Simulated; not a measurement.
# C2H6Si (SMILES C[Si]C): SVWN5/6-311+G(d,p)

Aim: the electronic atomisation energy of C2H6Si at SVWN5/6-311+G**, from 4 runs. 

The calculation is run with an electronic-structure code.

28 further runs of the same task are left out: 28 set aside as unsound or not needed. Runs told in other sessions of the task aren't counted.

## (1) The structure to begin with

The species is C2H6Si (9 atoms), meant as a singlet with charge 0. As SMILES, `C[Si]C`. The shape is that of a PBE0-D4/def2-TZVP optimisation.

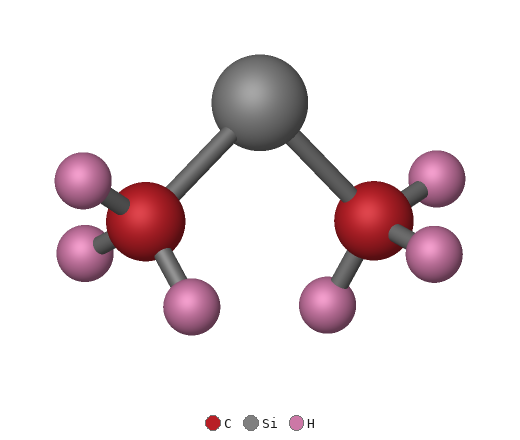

The structure, seen from a chosen angle (carbon red, silicon grey, hydrogen pink).

## (2) A single-point energy at SVWN5/6-311+G(d,p)

Contents of molecule.yaml:

```yaml
crystal:
  periodic: [false, false, false]
  atoms:
    - {symbol: C, position_ang: [-0.527400, 1.047300, -0.805300]}
    - {symbol: Si, position_ang: [0.896800, -0.199700, -0.912800]}
    - {symbol: C, position_ang: [0.601900, -1.069400, 0.746000]}
    - {symbol: H, position_ang: [-1.430700, 0.480400, -1.082200]}
    - {symbol: H, position_ang: [-0.439700, 1.875000, -1.511000]}
    - {symbol: H, position_ang: [-0.703500, 1.436700, 0.202600]}
    - {symbol: H, position_ang: [-0.455600, -1.193000, 1.001000]}
    - {symbol: H, position_ang: [1.117900, -2.026600, 0.837300]}
    - {symbol: H, position_ang: [1.028800, -0.397000, 1.507100]}
basis:
  gaussian: {orbitals: 6-311+G_st__st_-spherical.json}
hamiltonian: {xc: {name: SVWN5}}
accuracy: high
output: {orbitals: {seedname: orbitals}}
```

The basis set 6-311+G** is read from a file made from the Basis Set Exchange's data (not shown).

Started as:

```console
$ dft run molecule.yaml --threads 1 --pin off --max-ram 2610MiB --events-out events.jsonl --progress --plain --runs-dir runs
```

Output:

```text
Warning: RAYON_NUM_THREADS=1 ignored (pool sized by the plan → 1); use --threads N
Functional definition: SVWN5
  name "SVWN5"
  exchange = slater_x
  correlation = vwn5_c
2143 factors; integrals over basis functions are off by at most 7.6e-9 eV
mean field evaluation 1: about -9976.7699 eV, gradient 9.3e1 eV
mean field evaluation 2: about -9935.0772 eV, gradient 1.3e2 eV
mean field evaluation 4: about -9996.4799 eV, gradient 7.0e0 eV
mean field evaluation 8: about -9996.6322 eV, gradient 7.4e-2 eV
mean field evaluation 16: about -9996.6322 eV, gradient 7.4e-6 eV
mean field -9996.63219980 eV, -367.3694573818 hartree, gradient 6.7e-8 eV, S^2 0.000000; 0 other end points of the search recorded, 0 dependent functions left out
reference -9996.63220510 eV, -367.3694575766 hartree; 16, 16 occupied and 94, 94 virtual orbitals, 2143 factors
Total energy: -9996.63220510 eV, -367.3694575766 hartree
```

Wall time 5.4 s (1 thread of Intel Xeon Platinum 8259CL at 2.50GHz (Skylake/Cascade Lake), shared host); peak memory 0.3 GiB.

## (3) The C atom at the same level

Contents of input.yaml:

```yaml
crystal:
  periodic: [false, false, false]
  atoms:
    - {symbol: C, position_ang: [0.000000, 0.000000, 0.000000]}
basis:
  gaussian:
    orbitals: 6-311+G_st__st_.json
accuracy: high
magnetization:
  spin_polarized: true
  initial_magnetization: 2
hamiltonian:
  xc: {name: SVWN5}
```

The basis set 6-311+G** is read from a file made from the Basis Set Exchange's data (not shown).

Run the same way, it converges to -37.46500 Eh (log not shown).

## (4) The H atom

Contents of run.yaml:

```yaml
crystal:
  periodic: [false, false, false]
  atoms:
    - {symbol: H, position_ang: [0.000000, 0.000000, 0.000000]}
basis:
  gaussian:
    orbitals: 6-311+G_st__st_.json
magnetization:
  spin_polarized: true
  initial_magnetization: 1
hamiltonian:
  xc: {name: SVWN5}
accuracy: high
```

The basis set 6-311+G** is read from a file made from the Basis Set Exchange's data (not shown).

Started as:

```console
$ dft run run.yaml --threads 1 --pin off --max-ram 2610MiB --events-out events.jsonl --progress --plain --runs-dir runs
```

Output:

```text
Warning: RAYON_NUM_THREADS=1 ignored (pool sized by the plan → 1); use --threads N
[... 4 set-up lines as earlier in the session ...]
21 factors; integrals over basis functions are off by at most 2.7e-9 eV
mean field evaluation 1: about -13.0148 eV, gradient 4.6e-1 eV
mean field evaluation 2: about -13.0170 eV, gradient 5.1e-2 eV
mean field evaluation 4: about -13.0165 eV, gradient 1.7e-3 eV
mean field evaluation 8: about -13.0165 eV, gradient 3.5e-7 eV
mean field -13.01648079 eV, -0.4783468463 hartree, gradient 1.7e-9 eV, S^2 0.750000; 0 other end points of the search recorded, 0 dependent functions left out
reference -13.01648257 eV, -0.4783469115 hartree; 1, 0 occupied and 5, 6 virtual orbitals, 21 factors
Total energy: -13.01648257 eV, -0.4783469115 hartree
```

It took 0.1 s on 1 thread of Intel Xeon Platinum 8259CL at 2.50GHz (Skylake/Cascade Lake), shared host.

## (5) The Si atom

Contents of job.yaml:

```yaml
crystal:
  periodic: [false, false, false]
  atoms:
    - {symbol: Si, position_ang: [0.000000, 0.000000, 0.000000]}
basis:
  gaussian:
    orbitals: 6-311+G_st__st_-spherical.json
hamiltonian:
  xc: {name: SVWN5}
magnetization:
  spin_polarized: true
  initial_magnetization: 2
accuracy: high
```

The basis set 6-311+G** is read from a file made from the Basis Set Exchange's data (not shown).

Run the same way, it converges to -288.21210 Eh (log not shown).

## (6) What came out

At SVWN5/6-311+G**:

| quantity | value |
| --- | --- |
| molecule: total energy | -367.36946 Eh |
| molecule: HOMO energy | -5.03 eV |
| molecule: LUMO energy | -3.14 eV |
| molecule: HOMO–LUMO gap | 1.89 eV |
| C atom: total energy | -37.46500 Eh |
| C atom: ⟨S²⟩ | 2.002 |
| H atom: total energy | -0.47835 Eh |
| H atom: ⟨S²⟩ | 0.750 |
| Si atom: total energy | -288.21210 Eh |
| Si atom: ⟨S²⟩ | 2.001 |
| electronic atomisation energy | 36.934 eV |

In words: Taking the molecule apart into free atoms costs 36.93 eV (852 kcal/mol), before zero-point energy and without spin-orbit coupling.
